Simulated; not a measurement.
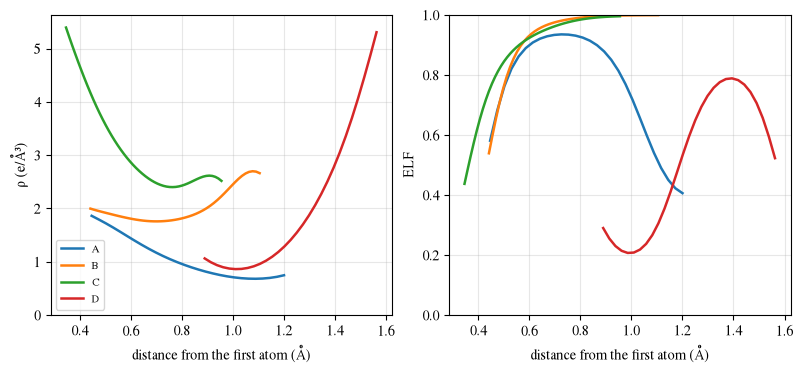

CH$_{6}$O$_{3}$Zr. Electron density and ELF along straight lines between neighbouring atoms. The curves leave out the atomic cores.

Geometry: PBE0-D4/def2-SVP; core potentials replace the inner electrons of Zr.

Level of theory: isolated molecule in a Gaussian basis; Kohn-Sham density functional theory, functional PBE0.

```xyz
11

C    -1.6536    0.6661    0.3538
O     0.9592   -0.9597    1.5760
O     1.3556    0.9100   -1.0062
O    -0.2495   -1.8611   -1.2607
Zr    0.2532   -0.3948   -0.1216
H    -1.4769    1.5367    1.0107
H    -2.1474    1.0359   -0.5627
H    -2.3673   -0.0008    0.8701
H     1.4279   -1.3015    2.3349
H     2.0100    1.4428   -1.4537
H    -0.3454   -2.6234   -1.8281
```

Question: Which curve belongs to which contact (C–H, C–Zr, O–H and Zr–O)? The first atom named is at distance zero.

Answer: Curve A: C–Zr (2.23 Å): ρ at the midpoint is about 0.69 e/Å³; the ELF peaks at about 0.95 in the valence shell of C, 0.7 Å from its nucleus, and is about 0.50 at the midpoint. Curve B: C–H (1.10 Å): the density is about 1.9 e/Å³ at the midpoint; the ELF climbs to about 1 towards the hydrogen, as it does in any bond to H; an ordinary covalent bond to hydrogen. Curve C: O–H (0.96 Å): ρ at the midpoint is about 3.8 e/Å³; the ELF climbs to about 1 towards the hydrogen; an ordinary covalent bond to hydrogen. Curve D: Zr–O (1.92 Å): the density is about 0.9 e/Å³ at the midpoint; the ELF peaks at about 0.80 in the valence shell of O, 0.5 Å from its nucleus, and drops to about 0.20 between the two atoms.

Timing: the run behind this (11 atoms in its input) took 6.9 s on 2 threads of Intel Xeon Platinum 8488C (Sapphire Rapids). Command: `dft run input.yaml --threads 2 --pin off --max-ram 5220MiB --events-out events.jsonl --progress --plain --runs-dir runs`. The host was shared, and the program was a development build.
